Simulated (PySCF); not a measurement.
# Excited-state calculation, with input and output: C₄H₉NOSi

C₄H₉NOSi, computed with TDDFT PBE0/ANO-RCC-VDZP, vertical, gas phase, core orbitals frozen in the response (PySCF 2.14.0).

The geometry comes from this level: GFN2-xTB. It belongs to a series of runs on one base structure; here: PBE0/ANO-RCC-VDZP; 1 states; guess atom.

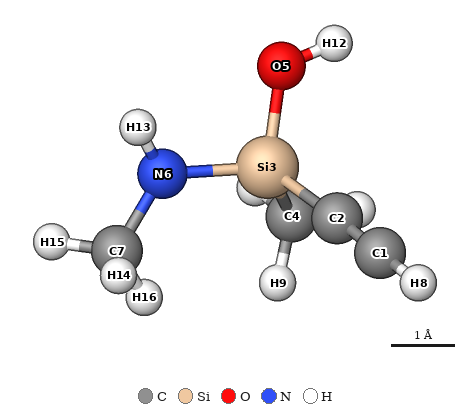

Figure 1. The structure as given in the input (ball-and-stick view, seen at an oblique angle; atoms are numbered from 1 in the order of the input).

**Input**
```
{"job": {"kind": "uv", "xc": "PBE0", "basis": "ANO-RCC-VDZP", "nstates": 1, "ntriplets": 0, "tda": false, "scf": {"guess": "atom"}}, "charge": 0, "multiplicity": 1}
C     -0.819588    -2.445789     1.576732
C     -0.796100    -1.451564     0.901410
Si    -0.693526     0.088103    -0.153418
C     -0.459181     1.555395     1.028671
O     -2.028919     0.202044    -1.090751
N      0.542721     0.081083    -1.343002
C      1.948722    -0.057349    -1.059572
H     -0.853437    -3.315428     2.169214
H      0.468679     1.474886     1.585342
H     -0.436035     2.495118     0.485097
H     -1.265205     1.610464     1.755102
H     -2.880412     0.320708    -0.682905
H      0.294269    -0.296755    -2.244541
H      2.267359    -1.104898    -1.006872
H      2.538437     0.443811    -1.830564
H      2.164617     0.409114    -0.101354
```

The first line tells a small driver script what to run in PySCF; the rest is the geometry in Å.

Hardware: 1 CPU thread, shared host.

Run as:
```bash
OMP_NUM_THREADS=1 python <driver script> task.json out
```

**Log**
```
final grid: 127312 points
cycle   1  E = -576.3093758550  dE =  1.786e+00  |g| = 1.509e+00  |ddm| = 5.627e+00
cycle   2  E = -576.0123015269  dE =  2.971e-01  |g| = 1.889e+00  |ddm| = 3.028e+00
cycle   3  E = -576.8165103364  dE = -8.042e-01  |g| = 2.925e-01  |ddm| = 2.072e+00
cycle   4  E = -576.8356228621  dE = -1.911e-02  |g| = 8.929e-02  |ddm| = 3.157e-01
cycle   5  E = -576.8365868810  dE = -9.640e-04  |g| = 6.501e-02  |ddm| = 1.276e-01
cycle   6  E = -576.8376498169  dE = -1.063e-03  |g| = 7.814e-03  |ddm| = 6.151e-02
cycle   7  E = -576.8376642605  dE = -1.444e-05  |g| = 2.587e-03  |ddm| = 8.964e-03
cycle   8  E = -576.8376657310  dE = -1.470e-06  |g| = 7.543e-04  |ddm| = 2.701e-03
cycle   9  E = -576.8376658424  dE = -1.113e-07  |g| = 2.094e-04  |ddm| = 8.568e-04
cycle  10  E = -576.8376658525  dE = -1.009e-08  |g| = 3.607e-05  |ddm| = 2.015e-04
cycle  11  E = -576.8376658528  dE = -3.618e-10  |g| = 1.202e-05  |ddm| = 5.681e-05
converged SCF energy = -576.8376658528

Static polarisability (au): isotropic 73.161, principal 62.508 69.537 87.439

Singlet excitations
state   eV       nm        f      main configurations
  1   5.6127    220.9   0.01340   H->L 0.70, H->L+1 0.26
```

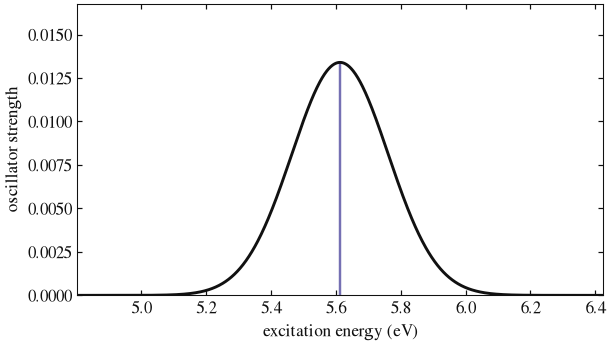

Figure 2. Computed excitations as sticks (degenerate states added up, dark ones marked on the axis), with a Gaussian envelope of 0.35 eV full width at half maximum, scaled to the tallest. Of the 1 states the lowest lies at 5.61 eV (f = 0.013); the strongest line is at 5.61 eV, or 221 nm (f = 0.013).

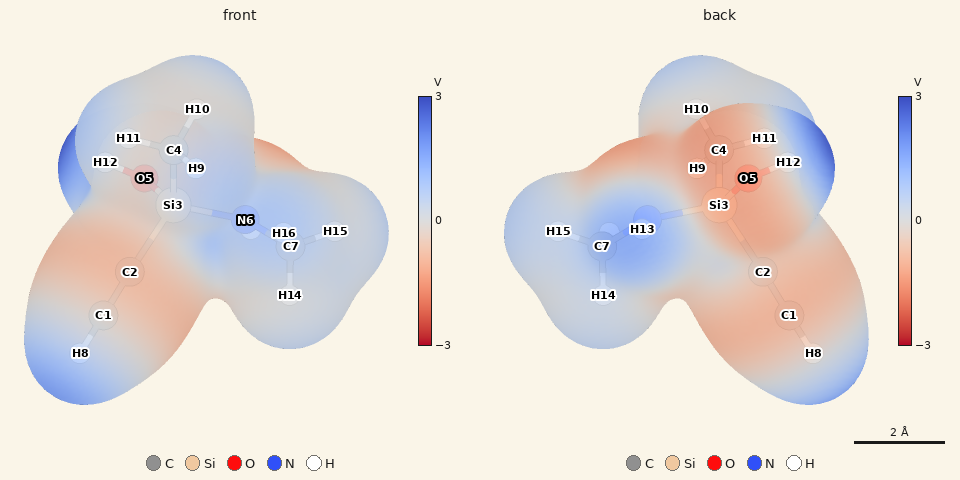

Figure 3. The molecular electrostatic potential painted on the density surface at 0.002 e/bohr³, seen face on and from behind; red is negative and blue positive. Its dipole moment is 0.84 D.

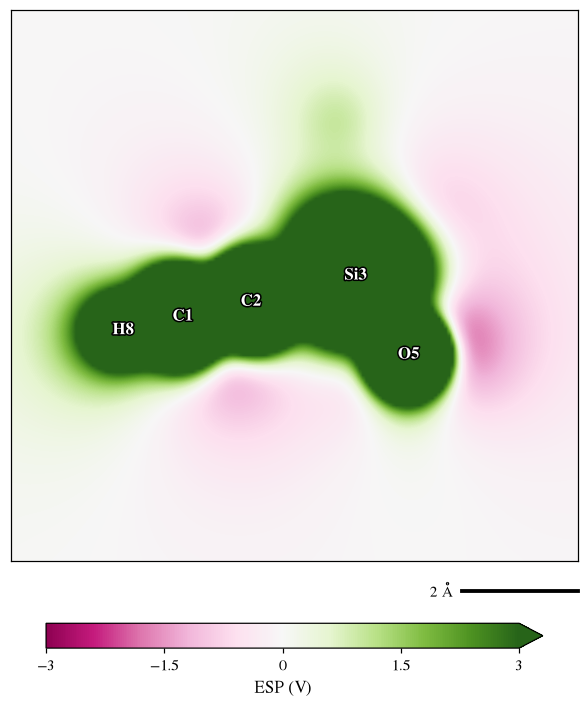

Figure 4. Electrostatic potential on the plane of atoms C2, Si3 and O5. The section cuts through C, Si, O and H sites.

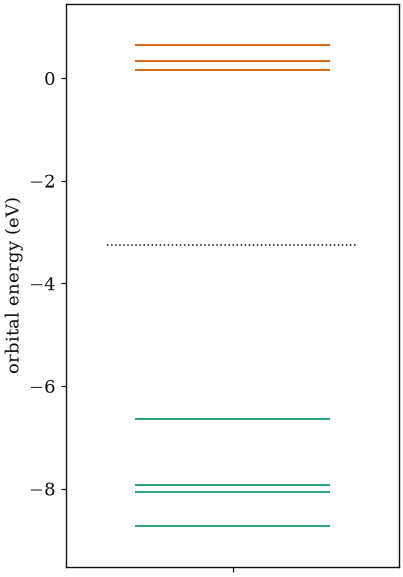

Figure 5. Orbital energies near the frontier; the dotted line parts filled from empty levels, and levels within 0.02 eV of each other stand side by side. Highest filled −6.64 eV, lowest empty 0.15 eV, 6.79 eV apart.

**Summary**

| quantity | value |
| --- | --- |
| outcome | converged |
| total energy | −576.837666 hartree |
| HOMO | −6.64 eV |
| LUMO | 0.15 eV |
| dipole moment | 0.84 D |
| mean polarisability | 73.16 a.u. |
| lowest excitation | 5.61 eV |
| wall time | 30 s |
| peak memory | 0.65 GiB |

Settings chosen away from the usual ones: PBE0/ANO-RCC-VDZP; 1 states; guess atom.

Hardware used: one thread of Arm Neoverse V2. The machine was shared with other jobs.
